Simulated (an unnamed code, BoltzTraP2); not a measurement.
## Strain and the band edges of NaLiH2 (invented, started as alpha-NaFeO2)

Wanted: volume and shear deformation potentials of NaLiH2 (invented, started as alpha-NaFeO2), with elastic constants from the same runs. The cell was relaxed beforehand at this level; its volume lies 15.2 % under that of the starting entry.

Program: the unnamed code. Level of theory: DFT LDA, scalar-relativistic, plane waves, PAW. Results are calculated unless marked as measured.

## (1) The structure

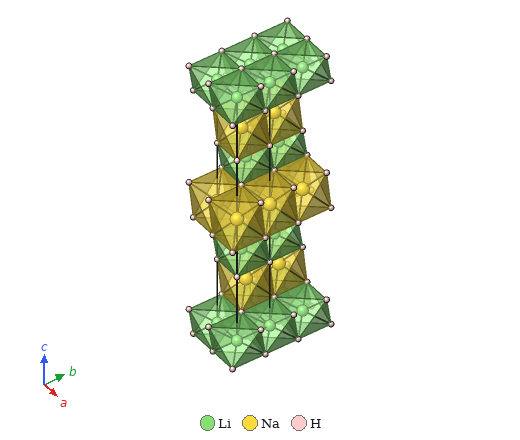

The starting structure, seen from a free direction (lithium green, sodium yellow, hydrogen pink). 1×2×1 cells are drawn. This picture shows the conventional cell, with its axes. Some periodic images of atoms are drawn too.

## (2) Tighter thresholds

The runs that follow take small differences, which need a base closer to rest than an ordinary relaxation gives.

The input, input.yaml:

```yaml
crystal:
  lattice:
    - [1.5299415016, 0.8833122961, 5.0216869271]
    - [-1.5299415016, 0.8833122961, 5.0216869271]
    - [0.0, -1.7666241174, 5.0216870106]
  atoms:
    - { symbol: Li, position: [1.0, 0.0, 0.0] }
    - { symbol: Na, position: [0.5, 0.5, 0.5] }
    - { symbol: H, position: [0.2608913235, 0.2608913235, 0.2608913235] }
    - { symbol: H, position: [0.7391086765, 0.7391086765, 0.7391086765] }
kpoints:
  mp_grid: { grid: [9, 9, 9] }
hamiltonian:
  xc: lda
scf:
  occupations: { method: fixed }
output:
  forces: true
  stress: true
  eigenvalues: true
  write_density: true
  write_potential: true
  elf: true
  volumetric_format: npy
relax:
  adjacent_minimum: "off"
  f_tol: 0.001
  max_steps: 60
  cell: { stress_tol: 0.01 }
```

Run with:

```console
> dft run input.yaml --threads 2 --pin off --max-ram 5120MiB --backend cpu --events-out ev --progress --plain --runs-dir out
```

Numbers of over 12 decimals in the logs are rounded to 6 here.

Log:

```text
[...]
cell:  # Å, volume = 40.7138 Å³
    - [1.530193, 0.883457, 5.019482]
    - [-1.530193, 0.883457, 5.019482]
    - [0, -1.766914, 5.019482]
  atoms:
    - { symbol: Li, position: [1.0, 0.0, 5.551115123125783e-17] }
    - { symbol: Na, position: [0.5, 0.5, 0.5] }
    - { symbol: H, position: [0.260899, 0.260899, 0.260899] }
    - { symbol: H, position: [0.739101, 0.739101, 0.739101] }
[key lines of the parts left out:]
SCF converged after 3 iterations
Free energy (F): -1700.721524 eV
Fermi energy:    1.111308 eV
P = ⅓ Tr σ = 0.0012 GPa (0.012 kbar)
```

Run time: 3.6 s. Hardware: 2 threads of Arm Neoverse V2, shared host; peak memory 0.33 GiB; 7 s of CPU time.

Little changed from the start: no atom moved by 0.005 Å and no cell edge by 0.1 %.

Numbers from this step:

| Property | Result |
| --- | --- |
| free energy | -1700.7215 eV |
| pressure | 0.001164 GPa |
| energy per atom | -425.1804 eV |
| volume per atom | 10.18 Å³ |
| VBM k | 0.1111, -0.3333, -0.3333 |
| CBM k | 0, 0, 0 |
| gap on the ground-state mesh | 3.885 eV |
| direct gap on the ground-state mesh | 4.046 eV |

## (3) Curvature at the band edges

Central differences along 13 directions give the curvature at each extremum. Two step lengths are used, which the caption names.

The input, input.yaml:

```yaml
crystal:
  lattice:
    - [1.5301926332, 0.8834572869, 5.0194819607]
    - [-1.5301926332, 0.8834572869, 5.0194819607]
    - [0.0, -1.7669140992, 5.0194820442]
  atoms:
    - { symbol: Li, position: [1.0, 0.0, 0.0] }
    - { symbol: Na, position: [0.5, 0.5, 0.5] }
    - { symbol: H, position: [0.2608989625, 0.2608989625, 0.2608989625] }
    - { symbol: H, position: [0.7391010375, 0.7391010375, 0.7391010375] }
kpoints:
  mp_grid: { grid: [9, 9, 9] }
hamiltonian:
  xc: lda
scf:
  occupations: { method: gaussian, width: 0.01 }
  n_extra_bands: 10
output:
  eigenvalues: true
  eigenstates:
    kpoints:
      - [0.0, 0.0, 0.0]
      - [0.001948302, -0.001948302, 0.0]
      - [0.001124853, 0.001124853, -0.002249705]
      - [0.006391003, 0.006391003, 0.006391003]
      - [0.002173048, -0.000582266, -0.001590782]
      - [0.000582266, -0.002173048, 0.001590782]
      - [0.005896779, 0.003141464, 0.004519122]
      - [-0.003141464, -0.005896779, -0.004519122]
      [... 204 more points cut here ...]
checkpoint:
  read: start.run
  write: ck
  compress: false
  write_wavefunctions: false
  write_every: 100000
```

Log:

```text
Warning: checkpoint.read: basis.fft_grid_basis: the saved state records [[1, -1, 0], [0, 1, 0], [0, -1, 1]]; without it this run's FFT boxes would lie on [[1, 0, -1], [0, 1, -1], [0, 0, 1]]; this run lays them on the saved basis, on which the saved density and orbitals are stored
[...]
Crystal: 4 atoms, lattice volume = 40.714 Å³
Basis set: ecut = 420 eV, 803 PW (Γ), FFT grids on a1−a2, a2, −a2+a3
[...]
--- Band table (eV; the first three rows and the last of 85) ---
  k-point 0: bands = [... 3 lower, -21.0681, -21.0681, -3.5752, -0.4111, 4.9960, 13.3540, 15.0210, 15.8144, ... 6 higher]
  k-point 1: bands = [... 3 lower, -21.0922, -21.0732, -3.3597, -0.2570, 5.2180, 11.6733, 13.8586, 14.6801, ... 6 higher]
  k-point 2: bands = [... 3 lower, -21.1171, -21.0863, -2.7340, 0.1606, 5.8651, 9.0209, 11.5557, 13.3351, ... 6 higher]
  k-point 84: bands = [... 3 lower, -21.0922, -21.0732, -2.3150, -2.1038, 8.5603, 10.8400, 12.2000, 13.2798, ... 6 higher]
[key lines of the parts left out:]
SCF converged after 2 iterations
Free energy (F): -1700.721524 eV
Fermi energy:    3.053676 eV
```

It took 3 s on 2 threads; peak memory 0.31 GiB; 5.8 s of CPU time.

This step gave:

* gap: 3.873 eV
* least direct gap at the extrema: 3.921 eV

Principal masses from central differences at 0.008 and 0.03 1/Å; none where several bands meet, where no mass tensor could be fitted or where the gap at the point is too small for a parabola. Band extrema:

| band | point | k1 | k2 | k3 | valleys in the zone | degeneracy | E - E_VBM (eV) | direct gap there (eV) | m1 (m_e) | m2 (m_e) | m3 (m_e) | DOS mass of one valley (m_e) | conductivity mass (m_e) | non-parabolicity (1/eV) |
| --- | --- | --- | --- | --- | --- | --- | --- | --- | --- | --- | --- | --- | --- | --- |
| conduction | Γ | 0 | 0 | 0 | 1 | 1 | 3.873 | 5.407 | 0.237 | 1.4 | 1.4 | 0.775 | 0.531 | - |
| conduction | F | 0 | -0.5 | -0.5 | 3 | 1 | 3.898 | 3.921 | - | - | - | - | - | - |
| valence | (0.04,0.27,-0.23) | 0.0449 | 0.2656 | -0.2274 | 12 | 1 | 0 | 5.272 | - | - | - | - | - | - |
| valence | (0.17,-0.32,-0.18) | 0.168 | -0.3216 | -0.178 | 12 | 1 | -0.0016 | 4.54 | 0.418 | 1.82 | 38 | 3.07 | 1.01 | - |

The refined gap is 3.873 eV, 12 meV under the value on the ground-state mesh, which misses an extremum.

## (4) Strained cell: uniform, +0.5 %

Uniform scaling of the cell gives the volume potentials and the stiffness against it.

The cell differs from the one that the last finished run ended in (a 5.321 → 5.348 Å, b 5.321 → 5.348 Å, c 5.321 → 5.348 Å).

The input, input.yaml:

```yaml
crystal:
  lattice:
    - [1.5378435963, 0.8878745733, 5.0445793705]
    - [-1.5378435963, 0.8878745733, 5.0445793705]
    - [0.0, -1.7757486697, 5.0445794544]
  atoms:
    - { symbol: Li, position: [1.0, 0.0, 0.0] }
    - { symbol: Na, position: [0.5, 0.5, 0.5] }
    - { symbol: H, position: [0.2608989625, 0.2608989625, 0.2608989625] }
    - { symbol: H, position: [0.7391010375, 0.7391010375, 0.7391010375] }
kpoints:
  mp_grid: { grid: [9, 9, 9] }
hamiltonian:
  xc: lda
scf:
  occupations: { method: gaussian, width: 0.01 }
  n_extra_bands: 7
output:
  forces: true
  stress: true
  eigenvalues: true
  eigenstates:
    kpoints:
      - [0.0, 0.0, 0.0]
      - [0.0, 0.5, 0.5]
      - [0.5, 0.0, 0.5]
      - [0.5, 0.5, 0.0]
      - [-0.04489015, -0.2656306, 0.227423298]
      - [-0.04489015, 0.227423298, -0.2656306]
      - [-0.2656306, -0.04489015, 0.227423298]
      - [0.227423298, -0.04489015, -0.2656306]
      - [-0.2656306, 0.227423298, -0.04489015]
      - [0.227423298, -0.2656306, -0.04489015]
  write_potential: true
  volumetric_format: npy
relax:
  adjacent_minimum: "off"
  f_tol: 0.002
  max_steps: 30
```

Log:

```text
[...]
--- Relaxed structure (3 steps of the walk, 2 accepted, 0 SCFs on fresh bases) ---
  F+E_penalty+E_count = -1700.72062953 eV   max|allowed force component| = 3.113e-6 eV/Å
  atoms:
    - { symbol: Li, position: [1.000000, 1.6653345369377348e-16, 5.551115123125783e-17] }
    - { symbol: Na, position: [0.500000, 0.500000, 0.500000] }
    - { symbol: H, position: [0.260740, 0.260740, 0.260740] }
    - { symbol: H, position: [0.739260, 0.739260, 0.739260] }
[key lines of the parts left out:]
SCF converged after 5 iterations
Free energy (F): -1700.720630 eV
Fermi energy:    2.956903 eV
P = ⅓ Tr σ = -0.4680 GPa (-4.680 kbar)
```

Run time: 4.1 s. Hardware: 2 threads; peak memory 0.33 GiB.

No atom moved by 0.005 Å in the relaxation.

From the run's Fermi level; bands 1 to 7 are filled. Levels at the listed points:

| k1 | k2 | k3 | band 5 (eV) | band 6 (eV) | band 7 (eV) | band 8 (eV) | band 9 (eV) | band 10 (eV) |
| --- | --- | --- | --- | --- | --- | --- | --- | --- |
| 0 | 0 | 0 | -24.12 | -6.567 | -3.435 | 1.931 | 10.2 | 11.8 |
| 0 | 0.5 | 0.5 | -24.14 | -3.575 | -1.941 | 1.964 | 2.146 | 8.436 |
| 0.5 | 0 | 0.5 | -24.14 | -3.575 | -1.941 | 1.964 | 2.146 | 8.436 |
| 0.5 | 0.5 | 0 | -24.14 | -3.575 | -1.941 | 1.964 | 2.146 | 8.436 |
| -0.0449 | -0.2656 | 0.2274 | -24.14 | -3.879 | -1.917 | 3.329 | 3.939 | 4.957 |
| -0.0449 | 0.2274 | -0.2656 | -24.14 | -3.879 | -1.917 | 3.329 | 3.939 | 4.957 |
| -0.2656 | -0.0449 | 0.2274 | -24.14 | -3.879 | -1.917 | 3.329 | 3.939 | 4.957 |
| 0.2274 | -0.0449 | -0.2656 | -24.14 | -3.879 | -1.917 | 3.329 | 3.939 | 4.957 |
| -0.2656 | 0.2274 | -0.0449 | -24.14 | -3.879 | -1.917 | 3.329 | 3.939 | 4.957 |
| 0.2274 | -0.2656 | -0.0449 | -24.14 | -3.879 | -1.917 | 3.329 | 3.939 | 4.957 |

The pressure is -0.47 GPa.

## (5) Strained cell: uniform, -0.5 %

The same strain reversed: the difference of the two runs gives the linear term.

The cell differs from the one that the last finished run ended in (a 5.348 → 5.295 Å, b 5.348 → 5.295 Å, c 5.348 → 5.295 Å).

Changes to input.yaml since step 4:

```diff
@@ -2,5 +2,5 @@
   lattice:
-    - [1.5378435963, 0.8878745733, 5.0445793705]
-    - [-1.5378435963, 0.8878745733, 5.0445793705]
-    - [0.0, -1.7757486697, 5.0445794544]
+    - [1.52254167, 0.8790400004, 4.9943845509]
+    - [-1.52254167, 0.8790400004, 4.9943845509]
+    - [0.0, -1.7580795287, 4.994384634]
   atoms:
```

Log:

```text
[...]
Crystal: 4 atoms, lattice volume = 40.106 Å³
Basis set: ecut = 420 eV, 791 PW (Γ), FFT grids on a1−a2, a2, −a2+a3
Bands: 14, of which v1, the nominal top of the filled ones, is band 7 counted from 1 (6 counted from 0)
Symmetry: 12 space group operations
[...]
k-points: 85 of 729
[...]
--- Relaxed structure (4 steps of the walk, 3 accepted, 0 SCFs on fresh bases) ---
  F+E_penalty+E_count = -1700.72059350 eV   max|allowed force component| = 5.179e-6 eV/Å
  atoms:
    - { symbol: Li, position: [1.0, -5.551115123125783e-17, 0.0] }
    - { symbol: Na, position: [0.5, 0.5, 0.5] }
    - { symbol: H, position: [0.261055, 0.261055, 0.261055] }
    - { symbol: H, position: [0.738945, 0.738945, 0.738945] }
[key lines of the parts left out:]
SCF converged after 2 iterations
Free energy (F): -1700.720593 eV
Fermi energy:    3.152374 eV
P = ⅓ Tr σ = 0.4983 GPa (4.983 kbar)
```

Run time: 5 s. Hardware: 2 threads; peak memory 0.33 GiB.

No atom moved by 0.005 Å in the relaxation.

From the run's Fermi level; bands 1 to 7 are filled. Levels at the listed points:

| k1 | k2 | k3 | band 5 (eV) | band 6 (eV) | band 7 (eV) | band 8 (eV) | band 9 (eV) | band 10 (eV) |
| --- | --- | --- | --- | --- | --- | --- | --- | --- |
| 0 | 0 | 0 | -24.13 | -6.691 | -3.495 | 1.954 | 10.4 | 12.14 |
| 0 | 0.5 | 0.5 | -24.16 | -3.649 | -1.965 | 1.972 | 2.18 | 8.567 |
| 0.5 | 0 | 0.5 | -24.16 | -3.649 | -1.965 | 1.972 | 2.18 | 8.567 |
| 0.5 | 0.5 | 0 | -24.16 | -3.649 | -1.965 | 1.972 | 2.18 | 8.567 |
| -0.0449 | -0.2656 | 0.2274 | -24.16 | -3.956 | -1.944 | 3.355 | 3.978 | 5.05 |
| -0.0449 | 0.2274 | -0.2656 | -24.16 | -3.956 | -1.944 | 3.355 | 3.978 | 5.05 |
| -0.2656 | -0.0449 | 0.2274 | -24.16 | -3.956 | -1.944 | 3.355 | 3.978 | 5.05 |
| 0.2274 | -0.0449 | -0.2656 | -24.16 | -3.956 | -1.944 | 3.355 | 3.978 | 5.05 |
| -0.2656 | 0.2274 | -0.0449 | -24.16 | -3.956 | -1.944 | 3.355 | 3.978 | 5.05 |
| 0.2274 | -0.2656 | -0.0449 | -24.16 | -3.956 | -1.944 | 3.355 | 3.978 | 5.05 |

The pressure is 0.50 GPa.

## (6) Strained cell: along x, +0.5 %

A stretch along x gives the potentials and stresses for that axis.

Changes to input.yaml since step 5:

```diff
@@ -2,5 +2,5 @@
   lattice:
-    - [1.52254167, 0.8790400004, 4.9943845509]
-    - [-1.52254167, 0.8790400004, 4.9943845509]
-    - [0.0, -1.7580795287, 4.994384634]
+    - [1.5378435963, 0.8834572869, 5.0194819607]
+    - [-1.5378435963, 0.8834572869, 5.0194819607]
+    - [0.0, -1.7669140992, 5.0194820442]
   atoms:
```

Log:

```text
[...]
Crystal: 4 atoms, lattice volume = 40.917 Å³
Basis set: ecut = 420 eV, 807 PW (Γ), FFT grids on a1−a2, a2, −a2+a3
Bands: 14, of which v1, the nominal top of the filled ones, is band 7 counted from 1 (6 counted from 0)
Symmetry: 4 space group operations
[...]
k-points: 205 of 729
[...]
--- Relaxed structure (3 steps of the walk, 3 accepted, 0 SCFs on fresh bases) ---
  F+E_penalty+E_count = -1700.72130646 eV   max|allowed force component| = 2.414e-4 eV/Å
  atoms:
    - { symbol: Li, position: [1.000000, -5.551115123125783e-17, -5.551115123125783e-17] }
    - { symbol: Na, position: [0.5, 0.5, 0.500000] }
    - { symbol: H, position: [0.260410, 0.260410, 0.261763] }
    - { symbol: H, position: [0.739590, 0.739590, 0.738237] }
[key lines of the parts left out:]
SCF converged after 4 iterations
Free energy (F): -1700.721306 eV
Fermi energy:    3.036688 eV
P = ⅓ Tr σ = -0.1561 GPa (-1.561 kbar)
```

Wall time 9.1 s (2 threads); peak memory 0.38 GiB.

Hardly anything moved in the relaxation; the energy changed by under 0.2 meV an atom.

From the run's Fermi level; bands 1 to 7 are filled. Levels at the listed points:

| k1 | k2 | k3 | band 5 (eV) | band 6 (eV) | band 7 (eV) | band 8 (eV) | band 9 (eV) | band 10 (eV) |
| --- | --- | --- | --- | --- | --- | --- | --- | --- |
| 0 | 0 | 0 | -24.13 | -6.624 | -3.456 | 1.94 | 10.22 | 11.89 |
| 0 | 0.5 | 0.5 | -24.16 | -3.628 | -1.971 | 1.939 | 2.126 | 8.476 |
| 0.5 | 0 | 0.5 | -24.16 | -3.628 | -1.971 | 1.939 | 2.126 | 8.476 |
| 0.5 | 0.5 | 0 | -24.16 | -3.603 | -1.952 | 1.975 | 2.157 | 8.373 |
| -0.0449 | -0.2656 | 0.2274 | -24.16 | -3.918 | -1.936 | 3.338 | 3.927 | 4.991 |
| -0.0449 | 0.2274 | -0.2656 | -24.16 | -3.922 | -1.939 | 3.31 | 3.945 | 4.953 |
| -0.2656 | -0.0449 | 0.2274 | -24.16 | -3.918 | -1.936 | 3.338 | 3.927 | 4.991 |
| 0.2274 | -0.0449 | -0.2656 | -24.16 | -3.922 | -1.939 | 3.31 | 3.945 | 4.953 |
| -0.2656 | 0.2274 | -0.0449 | -24.16 | -3.935 | -1.948 | 3.316 | 3.935 | 4.967 |
| 0.2274 | -0.2656 | -0.0449 | -24.16 | -3.935 | -1.948 | 3.316 | 3.935 | 4.967 |

## (7) Strained cell: along x, -0.5 %

The opposite sign, so that central differences cancel the even orders.

Changes to input.yaml since step 6:

```diff
@@ -2,4 +2,4 @@
   lattice:
-    - [1.5378435963, 0.8834572869, 5.0194819607]
-    - [-1.5378435963, 0.8834572869, 5.0194819607]
+    - [1.52254167, 0.8834572869, 5.0194819607]
+    - [-1.52254167, 0.8834572869, 5.0194819607]
     - [0.0, -1.7669140992, 5.0194820442]
```

Log:

```text
[...]
Crystal: 4 atoms, lattice volume = 40.510 Å³
Basis set: ecut = 420 eV, 799 PW (Γ), FFT grids on a1−a2, a2, −a2+a3
Bands: 14, of which v1, the nominal top of the filled ones, is band 7 counted from 1 (6 counted from 0)
Symmetry: 4 space group operations
[...]
k-points: 205 of 729
[...]
--- Relaxed structure (3 steps of the walk, 3 accepted, 0 SCFs on fresh bases) ---
  F+E_penalty+E_count = -1700.72129751 eV   max|allowed force component| = 4.114e-4 eV/Å
  atoms:
    - { symbol: Li, position: [1.0, -5.551115123125783e-17, 0.0] }
    - { symbol: Na, position: [0.500000, 0.500000, 0.500000] }
    - { symbol: H, position: [0.261381, 0.261381, 0.260020] }
    - { symbol: H, position: [0.738619, 0.738619, 0.739980] }
[key lines of the parts left out:]
SCF converged after 4 iterations
Free energy (F): -1700.721298 eV
Fermi energy:    3.081291 eV
P = ⅓ Tr σ = 0.1631 GPa (1.631 kbar)
```

Wall time 8.9 s (2 threads); peak memory 0.38 GiB; 17 s of CPU time.

No atom moved by 0.005 Å in the relaxation.

From the run's Fermi level; bands 1 to 7 are filled. Levels at the listed points:

| k1 | k2 | k3 | band 5 (eV) | band 6 (eV) | band 7 (eV) | band 8 (eV) | band 9 (eV) | band 10 (eV) |
| --- | --- | --- | --- | --- | --- | --- | --- | --- |
| 0 | 0 | 0 | -24.12 | -6.644 | -3.485 | 1.935 | 10.37 | 12.03 |
| 0 | 0.5 | 0.5 | -24.15 | -3.605 | -1.945 | 1.987 | 2.19 | 8.517 |
| 0.5 | 0 | 0.5 | -24.15 | -3.605 | -1.945 | 1.987 | 2.19 | 8.517 |
| 0.5 | 0.5 | 0 | -24.15 | -3.63 | -1.965 | 1.951 | 2.158 | 8.621 |
| -0.0449 | -0.2656 | 0.2274 | -24.15 | -3.927 | -1.935 | 3.335 | 3.98 | 5.006 |
| -0.0449 | 0.2274 | -0.2656 | -24.15 | -3.923 | -1.932 | 3.364 | 3.961 | 5.045 |
| -0.2656 | -0.0449 | 0.2274 | -24.15 | -3.927 | -1.935 | 3.335 | 3.98 | 5.006 |
| 0.2274 | -0.0449 | -0.2656 | -24.15 | -3.923 | -1.932 | 3.364 | 3.961 | 5.045 |
| -0.2656 | 0.2274 | -0.0449 | -24.15 | -3.91 | -1.922 | 3.358 | 3.972 | 5.029 |
| 0.2274 | -0.2656 | -0.0449 | -24.15 | -3.91 | -1.922 | 3.358 | 3.972 | 5.029 |

## (8) Strained cell: along z, +0.5 %

A stretch along z gives the potentials and stresses for that axis.

Changes to input.yaml since step 7:

```diff
@@ -2,5 +2,5 @@
   lattice:
-    - [1.52254167, 0.8834572869, 5.0194819607]
-    - [-1.52254167, 0.8834572869, 5.0194819607]
-    - [0.0, -1.7669140992, 5.0194820442]
+    - [1.5301926332, 0.8834572869, 5.0445793705]
+    - [-1.5301926332, 0.8834572869, 5.0445793705]
+    - [0.0, -1.7669140992, 5.0445794544]
   atoms:
```

Log:

```text
[...]
Crystal: 4 atoms, lattice volume = 40.917 Å³
Basis set: ecut = 420 eV, 803 PW (Γ), FFT grids on a1−a2, a2, −a2+a3
Bands: 14, of which v1, the nominal top of the filled ones, is band 7 counted from 1 (6 counted from 0)
Symmetry: 12 space group operations
[...]
k-points: 85 of 729
[...]
--- Relaxed structure (3 steps of the walk, 2 accepted, 0 SCFs on fresh bases) ---
  F+E_penalty+E_count = -1700.72128956 eV   max|allowed force component| = 6.097e-7 eV/Å
  atoms:
    - { symbol: Li, position: [1.000000, 0.0, 0.0] }
    - { symbol: Na, position: [0.500000, 0.500000, 0.500000] }
    - { symbol: H, position: [0.260817, 0.260817, 0.260817] }
    - { symbol: H, position: [0.739183, 0.739183, 0.739183] }
[key lines of the parts left out:]
SCF converged after 4 iterations
Free energy (F): -1700.721290 eV
Fermi energy:    3.004040 eV
P = ⅓ Tr σ = -0.1613 GPa (-1.613 kbar)
```

Elapsed: 4 s, on 2 threads; peak memory 0.33 GiB.

From the run's Fermi level; bands 1 to 7 are filled. Levels at the listed points:

| k1 | k2 | k3 | band 5 (eV) | band 6 (eV) | band 7 (eV) | band 8 (eV) | band 9 (eV) | band 10 (eV) |
| --- | --- | --- | --- | --- | --- | --- | --- | --- |
| 0 | 0 | 0 | -24.11 | -6.591 | -3.467 | 1.922 | 10.34 | 11.93 |
| 0 | 0.5 | 0.5 | -24.13 | -3.572 | -1.931 | 1.985 | 2.185 | 8.543 |
| 0.5 | 0 | 0.5 | -24.13 | -3.572 | -1.931 | 1.985 | 2.185 | 8.543 |
| 0.5 | 0.5 | 0 | -24.13 | -3.572 | -1.931 | 1.985 | 2.185 | 8.543 |
| -0.0449 | -0.2656 | 0.2274 | -24.13 | -3.877 | -1.908 | 3.356 | 3.971 | 5.011 |
| -0.0449 | 0.2274 | -0.2656 | -24.13 | -3.877 | -1.908 | 3.356 | 3.971 | 5.011 |
| -0.2656 | -0.0449 | 0.2274 | -24.13 | -3.877 | -1.908 | 3.356 | 3.971 | 5.011 |
| 0.2274 | -0.0449 | -0.2656 | -24.13 | -3.877 | -1.908 | 3.356 | 3.971 | 5.011 |
| -0.2656 | 0.2274 | -0.0449 | -24.13 | -3.877 | -1.908 | 3.356 | 3.971 | 5.011 |
| 0.2274 | -0.2656 | -0.0449 | -24.13 | -3.877 | -1.908 | 3.356 | 3.971 | 5.011 |

(Part 1 of 2 ends here.)

[Launcher and loader lines and one remark on files are left out of these logs.]

[Logs are printed without paths, hosts, clocks, repeated set-up lines and the standing remarks that a program may print on its own settings, such as how far it seeks lower states.]

[Hosts, paths, dates, database ids (printed as entryN), source tags and the programs' standing remarks are cut or masked in the printed files.]
